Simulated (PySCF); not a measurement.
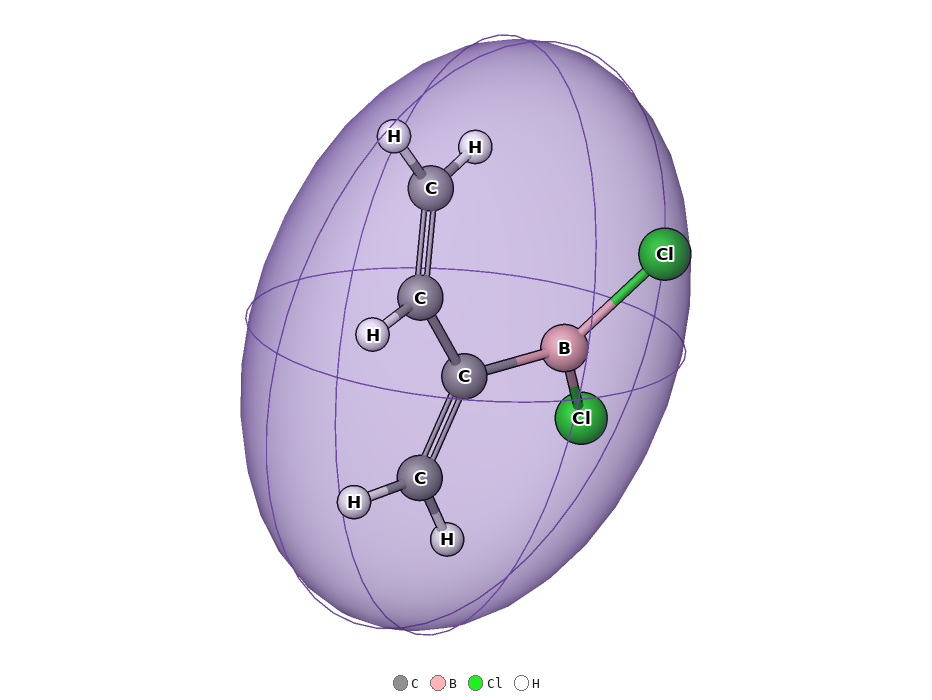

The ellipsoid shows the static dipole polarisability: its half-axes are proportional to the principal values. The computed structure is the end point of a GFN2-xTB optimisation. No frequency run is at hand to confirm it as a minimum. Method: B3LYP/def2-SVPD (PySCF 2.14.0).

**How large and how anisotropic is the polarisability?**

Principal values 63.2, 94.0, 115.4 bohr³; mean 90.9 bohr³ (13.47 Å³); anisotropy 45.4 bohr³, so the longest axis is 1.82 times the shortest.

The geometry is semi-empirical. Around B such bond lengths and angles can be off by a tenth of an ångström or more and by several degrees, and values that hang on the shape move with them.

The TDDFT B3LYP/def2-SVPD run behind this (12 atoms in its input) took 37 s on one thread of Arm Neoverse V1, with a peak memory of 0.8 GiB. The host was shared with other jobs.
